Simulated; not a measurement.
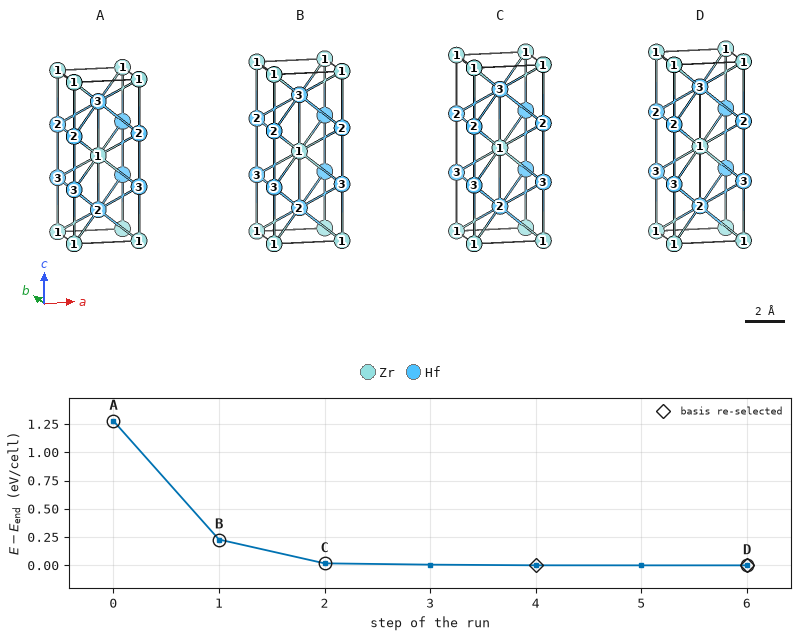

Frames of a relaxation of crystalline Hf$_{2}$Zr (built on the MoSi2 (C11b)_139 type) (coarse preliminary run), marked on the history of the run. Style: ball-and-stick. Shown: the conventional cell (2 times the calculation's cell), slightly off an axis. Lengths and directions refer to the drawn axes.

Case: MoSi2 (C11b) type (I4/mmm, No. 139).

Level of theory: DFT PBE, scalar-relativistic, plane waves, PAW. Settings: plane-wave cutoff 420 eV; k-point mesh 8 × 8 × 8; occupations gaussian; smearing width 0.1 eV; no spin polarisation; cell and atoms relaxed; force threshold 0.04 eV/Å; at most 70 steps.

What happens along the run?

The energy falls by 1.278 eV per cell of the calculation in 4 accepted moves (6 points after the start). The largest force component goes from 0.25 to 0.011 eV/Å. The pressure goes from 33.45 to −0.05 GPa. At 2 points the geometry stayed and the basis and grid were re-selected for the new cell (energy shift of 5.7 meV per cell of the calculation at most each time). The largest moves relative to the cell, 0.020 Å, are those of Hf2 and Hf3. Hf3 goes along −c. Zr stays in place. The drawn cell changes as follows: a = b 3.518 → 3.761 Å (+6.9 %), c 8.630 → 9.565 Å (+10.8 %); the volume changes by +26.7 %. Among the contacts that change: Hf2–Hf3 2.848 → 3.196 Å, Zr1–Hf2 2.891 → 3.184 Å, Zr1–Hf2 (another image) 2.866 → 3.103 Å, Hf2–Hf3 (another image) 2.888 → 3.097 Å. The space group stays I4/mmm (No. 139). The run took 56 s on 1 thread of Arm Neoverse V1, on a shared host, peak memory 0.43 GiB. From step 0 to 1: volume +14.8 %, energy −1.050 eV per cell of the calculation. From step 1 to 2: volume +8.0 %, energy −0.211 eV per cell of the calculation. From step 2 to 6: volume +2.1 %, energy −17.8 meV per cell of the calculation.
